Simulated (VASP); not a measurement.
# Run report: NaLaMnMoO6, geometry relaxation (part 1 of 5)

The run: geometry relaxation of NaLaMnMoO6 (F-43m, 10 atoms in the cell). Method and program: Kohn-Sham DFT of a periodic cell, PBE, VASP PAW PBE potentials, recommended, spin-polarised (VASP 6.6.1).

The structure was built on a prototype by a generator; it need not be a known phase.

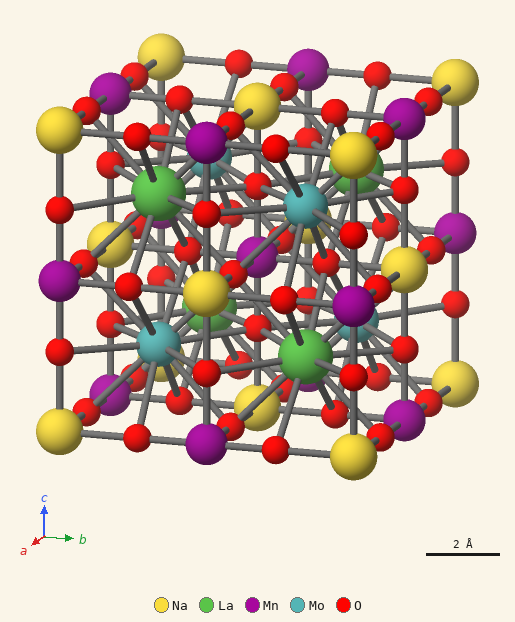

*The structure as given in the input (ball-and-stick view of the cell 4 times as large as that of the calculation, set on its symmetry axes, seen slightly off an axis).*

INCAR
```
SYSTEM = NaLaMnMoO6
PREC     = Normal         ! precision mode
ENCUT    = 520            ! plane-wave cutoff, eV
EDIFF    = 1E-4           ! SCF threshold, eV
ISMEAR   = 0              ! smearing method
SIGMA    = 0.15           ! smearing width, eV
LREAL    = Auto         
LASPH    = .True.         ! aspherical terms in the spheres
NELM     = 60             ! most SCF steps
ALGO     = Fast           ! electronic algorithm
ISIF     = 3              ! what is computed and relaxed
LWAVE    = .False.        ! write WAVECAR
LCHARG   = .False.        ! write CHGCAR
ISPIN    = 2              ! spin polarisation
MAGMOM   = 0 0 4 1 0 0 0 0 0 0 ! initial moments
LORBIT   = 11             ! projections on sites
LMAXMIX  = 6              ! l up to which the mixer works
GGA      = PE             ! functional
IBRION   = 2              ! ionic algorithm
NSW      = 24             ! ionic steps
EDIFFG   = -0.08          ! ionic threshold
```

KPOINTS
```
regular mesh
0
Gamma
  3 3 3
  0 0 0
```

POSCAR
```
NaLaMnMoO6
1.0
    0.0000000000      4.2772067300      4.2772067300
    4.2772067300      0.0000000000      4.2772067300
    4.2772067300      4.2772067300      0.0000000000
Na La Mn Mo O
1 1 1 1 6
Direct
    0.0000000000      0.0000000000      0.0000000000
    0.7500000000      0.7500000000      0.7500000000
    0.5000000000      0.5000000000      0.5000000000
    0.2500000000      0.2500000000      0.2500000000
    0.7356522600      0.2643477400      0.2643477400
    0.2643477400      0.7356522600      0.7356522600
    0.2643477400      0.2643477400      0.7356522600
    0.7356522600      0.7356522600      0.2643477400
    0.7356522600      0.2643477400      0.7356522600
    0.2643477400      0.7356522600      0.2643477400
```

Machine: 1 thread of Intel Xeon (Granite Rapids), 176 GiB of memory available, shared host.

Launch command:
```bash
cat potpaw_PBE.64/Na_pv/POTCAR potpaw_PBE.64/La/POTCAR potpaw_PBE.64/Mn_pv/POTCAR potpaw_PBE.64/Mo_sv/POTCAR potpaw_PBE.64/O/POTCAR > POTCAR
mpirun -np 1 vasp_std > vasp.out
```

OSZICAR
```
N       E                     dE             d eps       ncg     rms          rms(c)
DAV:   1     0.108267208360E+04    0.10827E+04   -0.40281E+04   968   0.213E+03
DAV:   2     0.140053275380E+03   -0.94262E+03   -0.87317E+03   857   0.532E+02
DAV:   3    -0.672382878375E+02   -0.20729E+03   -0.19464E+03  1039   0.219E+02
DAV:   4    -0.902925345022E+02   -0.23054E+02   -0.22534E+02  1321   0.719E+01
DAV:   5    -0.914187116206E+02   -0.11262E+01   -0.10764E+01  1328   0.143E+01    0.360E+01
RMM:   6    -0.721185988239E+02    0.19300E+02   -0.26770E+02  1323   0.706E+01    0.387E+01
RMM:   7    -0.662309670563E+02    0.58876E+01   -0.52867E+01  1198   0.259E+01    0.146E+01
RMM:   8    -0.648111387460E+02    0.14198E+01   -0.11675E+01  1268   0.147E+01    0.569E+00
RMM:   9    -0.654935699513E+02   -0.68243E+00   -0.94796E+00  1294   0.927E+00    0.782E+00
RMM:  10    -0.653256239013E+02    0.16795E+00   -0.32117E+00  1294   0.675E+00    0.400E+00
RMM:  11    -0.656918879918E+02   -0.36626E+00   -0.30988E+00  1285   0.619E+00    0.235E+00
RMM:  12    -0.658565547492E+02   -0.16467E+00   -0.18213E+00  1277   0.404E+00    0.125E+00
RMM:  13    -0.660109810427E+02   -0.15443E+00   -0.14760E+00  1284   0.282E+00    0.121E+00
RMM:  14    -0.661177837953E+02   -0.10680E+00   -0.95316E-01  1282   0.234E+00    0.142E+00
RMM:  15    -0.662265267650E+02   -0.10874E+00   -0.96462E-01  1232   0.208E+00    0.113E+00
RMM:  16    -0.663377803014E+02   -0.11125E+00   -0.78200E-01  1169   0.165E+00    0.179E+00
RMM:  17    -0.663736639826E+02   -0.35884E-01   -0.63744E-01  1246   0.158E+00    0.139E+00
RMM:  18    -0.664256884356E+02   -0.52024E-01   -0.54046E-01  1185   0.126E+00    0.156E+00
RMM:  19    -0.664589653118E+02   -0.33277E-01   -0.39964E-01  1155   0.113E+00    0.141E+00
RMM:  20    -0.664894375652E+02   -0.30472E-01   -0.33917E-01  1135   0.101E+00    0.117E+00
RMM:  21    -0.665151801239E+02   -0.25743E-01   -0.25289E-01   987   0.846E-01    0.126E+00
RMM:  22    -0.665364187580E+02   -0.21239E-01   -0.20695E-01   986   0.720E-01    0.137E+00
RMM:  23    -0.665518440000E+02   -0.15425E-01   -0.15905E-01   990   0.636E-01    0.140E+00
RMM:  24    -0.665634509940E+02   -0.11607E-01   -0.13100E-01  1012   0.598E-01    0.128E+00
RMM:  25    -0.665725227976E+02   -0.90718E-02   -0.10187E-01  1006   0.557E-01    0.119E+00
RMM:  26    -0.665805967182E+02   -0.80739E-02   -0.81234E-02   973   0.489E-01    0.123E+00
RMM:  27    -0.665872885467E+02   -0.66918E-02   -0.63970E-02   946   0.410E-01    0.131E+00
RMM:  28    -0.665929079226E+02   -0.56194E-02   -0.54614E-02   920   0.348E-01    0.136E+00
RMM:  29    -0.665971870224E+02   -0.42791E-02   -0.42979E-02   903   0.314E-01    0.139E+00
RMM:  30    -0.666005797871E+02   -0.33928E-02   -0.41249E-02   920   0.297E-01    0.135E+00
RMM:  31    -0.666154048845E+02   -0.14825E-01   -0.43168E-02   943   0.291E-01    0.133E+00
RMM:  32    -0.666244852609E+02   -0.90804E-02   -0.78844E-02   893   0.257E-01    0.136E+00
RMM:  33    -0.666269165979E+02   -0.24313E-02   -0.24318E-02   856   0.221E-01    0.137E+00
RMM:  34    -0.666286037303E+02   -0.16871E-02   -0.16934E-02   805   0.189E-01    0.138E+00
RMM:  35    -0.666296956515E+02   -0.10919E-02   -0.11616E-02   790   0.169E-01    0.137E+00
RMM:  36    -0.666305798295E+02   -0.88418E-03   -0.89247E-03   723   0.151E-01    0.137E+00
RMM:  37    -0.666311258884E+02   -0.54606E-03   -0.64547E-03   660   0.129E-01    0.138E+00
RMM:  38    -0.666316845043E+02   -0.55862E-03   -0.51973E-03   695   0.126E-01    0.140E+00
RMM:  39    -0.666311651189E+02    0.51939E-03   -0.38964E-03   756   0.129E-01    0.138E+00
RMM:  40    -0.666305309576E+02    0.63416E-03   -0.35340E-03   827   0.143E-01    0.134E+00
RMM:  41    -0.666306677614E+02   -0.13680E-03   -0.23438E-03   755   0.116E-01    0.133E+00
RMM:  42    -0.666312372118E+02   -0.56945E-03   -0.21817E-03   727   0.118E-01    0.130E+00
RMM:  43    -0.666316231307E+02   -0.38592E-03   -0.20041E-03   734   0.124E-01    0.122E+00
RMM:  44    -0.666319216939E+02   -0.29856E-03   -0.23624E-03   781   0.144E-01    0.114E+00
RMM:  45    -0.666322818272E+02   -0.36013E-03   -0.14877E-03   723   0.135E-01    0.110E+00
RMM:  46    -0.666327270411E+02   -0.44521E-03   -0.17330E-03   734   0.131E-01    0.103E+00
RMM:  47    -0.666336583916E+02   -0.93135E-03   -0.21717E-03   830   0.163E-01    0.915E-01
RMM:  48    -0.666341118834E+02   -0.45349E-03   -0.13850E-03   717   0.144E-01    0.873E-01
RMM:  49    -0.666350196943E+02   -0.90781E-03   -0.30130E-03   866   0.162E-01    0.768E-01
RMM:  50    -0.666358333343E+02   -0.81364E-03   -0.28894E-03   842   0.184E-01    0.621E-01
RMM:  51    -0.666368249513E+02   -0.99162E-03   -0.24124E-03   860   0.185E-01    0.554E-01
RMM:  52    -0.666372730176E+02   -0.44807E-03   -0.23905E-03   782   0.171E-01    0.484E-01
RMM:  53    -0.666379847292E+02   -0.71171E-03   -0.29891E-03   897   0.196E-01    0.357E-01
RMM:  54    -0.666384595604E+02   -0.47483E-03   -0.23773E-03   813   0.194E-01    0.301E-01
RMM:  55    -0.666390136187E+02   -0.55406E-03   -0.39773E-03   964   0.215E-01    0.142E-01
RMM:  56    -0.666392675676E+02   -0.25395E-03   -0.19102E-03   746   0.178E-01    0.129E-01
RMM:  57    -0.666394800486E+02   -0.21248E-03   -0.19083E-03   708   0.132E-01    0.114E-01
RMM:  58    -0.666395897100E+02   -0.10966E-03   -0.10878E-03   672   0.110E-01    0.116E-01
RMM:  59    -0.666397105333E+02   -0.12082E-03   -0.10379E-03   661   0.953E-02    0.108E-01
RMM:  60    -0.666398422793E+02   -0.13175E-03   -0.84731E-04   662   0.102E-01
   1 F= -.66639842E+02 E0= -.66622845E+02  d E =-.666398E+02  mag=     0.9985
       N       E                     dE             d eps       ncg     rms          rms(c)
DAV:   1    -0.156646837613E+03   -0.90007E+02   -0.21388E+03   850   0.314E+02    0.964E+01
RMM:   2    -0.760598412955E+02    0.80587E+02   -0.31667E+02  1299   0.133E+02    0.545E+01
RMM:   3    -0.719667084072E+02    0.40931E+01   -0.14781E+02  1237   0.563E+01    0.276E+01
RMM:   4    -0.676214789354E+02    0.43452E+01   -0.51251E+01  1250   0.391E+01    0.253E+01
RMM:   5    -0.681419717099E+02   -0.52049E+00   -0.11396E+01  1294   0.172E+01    0.114E+01
RMM:   6    -0.681920012107E+02   -0.50030E-01   -0.54139E+00  1275   0.116E+01    0.130E+01
RMM:   7    -0.689377748694E+02   -0.74577E+00   -0.71415E+00  1306   0.139E+01    0.113E+01
RMM:   8    -0.684363099434E+02    0.50146E+00   -0.14962E+00  1238   0.600E+00    0.807E+00
RMM:   9    -0.681028376275E+02    0.33347E+00   -0.10670E+00  1271   0.465E+00    0.530E+00
RMM:  10    -0.680388562569E+02    0.63981E-01   -0.59083E-01  1319   0.315E+00    0.277E+00
RMM:  11    -0.680399879941E+02   -0.11317E-02   -0.19070E-01  1287   0.220E+00    0.153E+00
RMM:  12    -0.680615631686E+02   -0.21575E-01   -0.27821E-01  1298   0.220E+00    0.192E+00
RMM:  13    -0.680528428785E+02    0.87203E-02   -0.58247E-02  1289   0.161E+00    0.105E+00
RMM:  14    -0.680550662691E+02   -0.22234E-02   -0.29796E-02  1241   0.719E-01    0.573E-01
RMM:  15    -0.680560751043E+02   -0.10088E-02   -0.14644E-02  1114   0.655E-01    0.229E-01
RMM:  16    -0.680575826908E+02   -0.15076E-02   -0.14343E-02  1045   0.492E-01    0.180E-01
RMM:  17    -0.680583010206E+02   -0.71833E-03   -0.48123E-03  1011   0.436E-01    0.198E-01
RMM:  18    -0.680594357091E+02   -0.11347E-02   -0.11140E-02   989   0.386E-01    0.150E-01
RMM:  19    -0.680599644176E+02   -0.52871E-03   -0.62973E-03   962   0.373E-01    0.376E-02
RMM:  20    -0.680610373854E+02   -0.10730E-02   -0.10585E-02   908   0.324E-01    0.347E-02
RMM:  21    -0.680615000019E+02   -0.46262E-03   -0.44212E-03   868   0.303E-01    0.393E-02
RMM:  22    -0.680624643643E+02   -0.96436E-03   -0.94027E-03   866   0.304E-01    0.734E-02
RMM:  23    -0.680631204992E+02   -0.65613E-03   -0.64201E-03   797   0.290E-01    0.434E-02
RMM:  24    -0.680643885495E+02   -0.12681E-02   -0.12417E-02   744   0.256E-01    0.490E-02
RMM:  25    -0.680653341580E+02   -0.94561E-03   -0.89755E-03   722   0.248E-01    0.513E-02
RMM:  26    -0.680666044575E+02   -0.12703E-02   -0.12240E-02   680   0.235E-01    0.477E-02
RMM:  27    -0.680679134135E+02   -0.13090E-02   -0.12425E-02   680   0.238E-01    0.512E-02
RMM:  28    -0.680697536221E+02   -0.18402E-02   -0.17744E-02   652   0.235E-01    0.537E-02
RMM:  29    -0.680715573467E+02   -0.18037E-02   -0.17088E-02   651   0.233E-01    0.565E-02
RMM:  30    -0.680735448249E+02   -0.19875E-02   -0.18803E-02   626   0.222E-01    0.589E-02
RMM:  31    -0.680759717219E+02   -0.24269E-02   -0.22975E-02   616   0.221E-01    0.599E-02
RMM:  32    -0.680789553006E+02   -0.29836E-02   -0.28360E-02   601   0.214E-01    0.623E-02
RMM:  33    -0.680824731272E+02   -0.35178E-02   -0.33236E-02   585   0.221E-01    0.663E-02
RMM:  34    -0.680860385650E+02   -0.35654E-02   -0.33423E-02   574   0.231E-01    0.684E-02
RMM:  35    -0.680913203885E+02   -0.52818E-02   -0.49972E-02   559   0.237E-01    0.718E-02
RMM:  36    -0.680978121317E+02   -0.64917E-02   -0.61354E-02   538   0.249E-01    0.764E-02
RMM:  37    -0.681056448805E+02   -0.78327E-02   -0.73740E-02   525   0.244E-01    0.831E-02
RMM:  38    -0.681139594618E+02   -0.83146E-02   -0.77351E-02   519   0.256E-01    0.896E-02
RMM:  39    -0.681270486855E+02   -0.13089E-01   -0.12354E-01   508   0.258E-01    0.103E-01
RMM:  40    -0.681436366302E+02   -0.16588E-01   -0.15559E-01   502   0.270E-01    0.120E-01
RMM:  41    -0.681655705876E+02   -0.21934E-01   -0.20541E-01   502   0.281E-01    0.144E-01
RMM:  42    -0.681951121264E+02   -0.29542E-01   -0.27582E-01   497   0.287E-01    0.179E-01
RMM:  43    -0.682357977999E+02   -0.40686E-01   -0.37836E-01   506   0.311E-01    0.230E-01
RMM:  44    -0.682899075499E+02   -0.54110E-01   -0.50023E-01   491   0.339E-01    0.302E-01
RMM:  45    -0.683599776946E+02   -0.70070E-01   -0.64510E-01   522   0.366E-01    0.397E-01
RMM:  46    -0.684436234647E+02   -0.83646E-01   -0.76649E-01   551   0.355E-01    0.515E-01
RMM:  47    -0.685326964464E+02   -0.89073E-01   -0.79640E-01   571   0.335E-01    0.644E-01
RMM:  48    -0.686005719785E+02   -0.67876E-01   -0.57698E-01   553   0.341E-01    0.735E-01
RMM:  49    -0.686490015542E+02   -0.48430E-01   -0.43998E-01   544   0.324E-01    0.806E-01
RMM:  50    -0.686895431706E+02   -0.40542E-01   -0.37374E-01   538   0.283E-01    0.863E-01
RMM:  51    -0.687257181701E+02   -0.36175E-01   -0.33671E-01   517   0.264E-01    0.911E-01
RMM:  52    -0.687566034298E+02   -0.30885E-01   -0.28697E-01   518   0.252E-01    0.950E-01
RMM:  53    -0.687838808007E+02   -0.27277E-01   -0.25424E-01   500   0.239E-01    0.984E-01
RMM:  54    -0.688052856811E+02   -0.21405E-01   -0.19837E-01   462   0.239E-01    0.101E+00
RMM:  55    -0.688231873630E+02   -0.17902E-01   -0.16901E-01   439   0.209E-01    0.103E+00
RMM:  56    -0.688379651798E+02   -0.14778E-01   -0.13952E-01   431   0.193E-01    0.105E+00
RMM:  57    -0.688507560402E+02   -0.12791E-01   -0.12049E-01   438   0.182E-01    0.106E+00
RMM:  58    -0.688618914855E+02   -0.11135E-01   -0.10366E-01   475   0.176E-01    0.108E+00
RMM:  59    -0.688714057611E+02   -0.95143E-02   -0.88593E-02   450   0.170E-01    0.109E+00
RMM:  60    -0.688795935570E+02   -0.81878E-02   -0.76876E-02   460   0.165E-01
   2 F= -.68879594E+02 E0= -.68859438E+02  d E =-.223975E+01  mag=     0.6667
       N       E                     dE             d eps       ncg     rms          rms(c)
DAV:   1    -0.777412053414E+02   -0.88698E+01   -0.21667E+02   969   0.114E+02    0.321E+01
RMM:   2    -0.851591573495E+02   -0.74180E+01   -0.72021E+01  1131   0.528E+01    0.463E+01
RMM:   3    -0.722202984175E+02    0.12939E+02   -0.16800E+01  1170   0.302E+01    0.286E+01
RMM:   4    -0.702302783975E+02    0.19900E+01   -0.37094E+00  1184   0.106E+01    0.117E+01
RMM:   5    -0.704934726079E+02   -0.26319E+00   -0.40417E+00  1218   0.964E+00    0.107E+01
RMM:   6    -0.701339315285E+02    0.35954E+00   -0.10422E+00  1176   0.610E+00    0.597E+00
RMM:   7    -0.701250587788E+02    0.88727E-02   -0.33280E-01  1267   0.256E+00    0.365E+00
RMM:   8    -0.701370244271E+02   -0.11966E-01   -0.23124E-01  1246   0.207E+00    0.170E+00
RMM:   9    -0.701246262633E+02    0.12398E-01   -0.57077E-02  1239   0.125E+00    0.102E+00
RMM:  10    -0.701246474277E+02   -0.21164E-04   -0.49814E-02  1248   0.946E-01    0.325E-01
RMM:  11    -0.701255682819E+02   -0.92085E-03   -0.15247E-02  1207   0.582E-01    0.255E-01
RMM:  12    -0.701263282975E+02   -0.76002E-03   -0.89409E-03  1030   0.366E-01    0.152E-01
RMM:  13    -0.701267163309E+02   -0.38803E-03   -0.54231E-03  1025   0.302E-01    0.639E-02
RMM:  14    -0.701270545294E+02   -0.33820E-03   -0.36774E-03   908   0.249E-01    0.356E-02
RMM:  15    -0.701272709816E+02   -0.21645E-03   -0.22887E-03   807   0.213E-01    0.134E-02
RMM:  16    -0.701274242245E+02   -0.15324E-03   -0.16373E-03   722   0.175E-01    0.146E-02
RMM:  17    -0.701275195249E+02   -0.95300E-04   -0.10033E-03   683   0.159E-01    0.150E-02
RMM:  18    -0.701276020555E+02   -0.82531E-04   -0.85820E-04   656   0.138E-01
   3 F= -.70127602E+02 E0= -.70100757E+02  d E =-.348776E+01  mag=     0.3729
       N       E                     dE             d eps       ncg     rms          rms(c)
DAV:   1    -0.704744074091E+02   -0.34689E+00   -0.74508E+00   986   0.203E+01    0.621E+00
RMM:   2    -0.708393999098E+02   -0.36499E+00   -0.42694E+00  1174   0.113E+01    0.114E+01
RMM:   3    -0.702123690445E+02    0.62703E+00   -0.86431E-01  1140   0.563E+00    0.240E+00
RMM:   4    -0.702074088053E+02    0.49602E-02   -0.33288E-01  1175   0.254E+00    0.137E+00
RMM:   5    -0.702255487092E+02   -0.18140E-01   -0.34289E-01  1167   0.170E+00    0.155E+00
RMM:   6    -0.702192849369E+02    0.62638E-02   -0.30691E-02  1222   0.840E-01    0.478E-01
RMM:   7    -0.702196035677E+02   -0.31863E-03   -0.19049E-02  1150   0.498E-01    0.354E-01
RMM:   8    -0.702196532688E+02   -0.49701E-04   -0.70973E-03  1047   0.376E-01    0.156E-01
RMM:   9    -0.702199962814E+02   -0.34301E-03   -0.40425E-03   823   0.208E-01    0.109E-01
RMM:  10    -0.702201489522E+02   -0.15267E-03   -0.20351E-03   598   0.166E-01    0.262E-02
RMM:  11    -0.702203172965E+02   -0.16834E-03   -0.16836E-03   536   0.124E-01    0.158E-02
RMM:  12    -0.702204143929E+02   -0.97096E-04   -0.98341E-04   525   0.134E-01
   4 F= -.70220414E+02 E0= -.70192438E+02  d E =-.358057E+01  mag=     0.3729
       N       E                     dE             d eps       ncg     rms          rms(c)
DAV:   1    -0.703170648944E+02   -0.96748E-01   -0.22695E+00   930   0.113E+01    0.334E+00
RMM:   2    -0.704180992568E+02   -0.10103E+00   -0.11438E+00  1164   0.591E+00    0.710E+00
RMM:   3    -0.702455088862E+02    0.17259E+00   -0.22037E-01  1132   0.292E+00    0.159E+00
RMM:   4    -0.702328652818E+02    0.12644E-01   -0.79200E-02  1165   0.131E+00    0.703E-01
RMM:   5    -0.702328672426E+02   -0.19608E-05   -0.41862E-02  1160   0.949E-01    0.799E-01
RMM:   6    -0.702302088620E+02    0.26584E-02   -0.50546E-03  1139   0.465E-01    0.263E-01
RMM:   7    -0.702300818123E+02    0.12705E-03   -0.31628E-03  1004   0.320E-01    0.180E-01
RMM:   8    -0.702299650383E+02    0.11677E-03   -0.10657E-03   823   0.255E-01    0.826E-02
RMM:   9    -0.702299652850E+02   -0.24669E-06   -0.23130E-04   571   0.194E-01
   5 F= -.70229965E+02 E0= -.70201895E+02  d E =-.359012E+01  mag=     0.3565
       N       E                     dE             d eps       ncg     rms          rms(c)
DAV:   1    -0.727306914637E+02   -0.25007E+01   -0.18045E+02   819   0.797E+01    0.180E+01
RMM:   2    -0.833589296923E+02   -0.10628E+02   -0.74199E+01  1228   0.475E+01    0.416E+01
RMM:   3    -0.700453161427E+02    0.13314E+02   -0.17164E+01  1155   0.220E+01    0.135E+01
RMM:   4    -0.703657065657E+02   -0.32039E+00   -0.37643E+00  1204   0.816E+00    0.682E+00
RMM:   5    -0.704778975560E+02   -0.11219E+00   -0.71915E-01  1188   0.437E+00    0.332E+00
```

The PBE cell relaxation behind this (10 atoms in its input) took 6.4 min of wall time on one MPI rank of Intel Xeon 6975P-C (Granite Rapids). The machine was shared with other jobs.
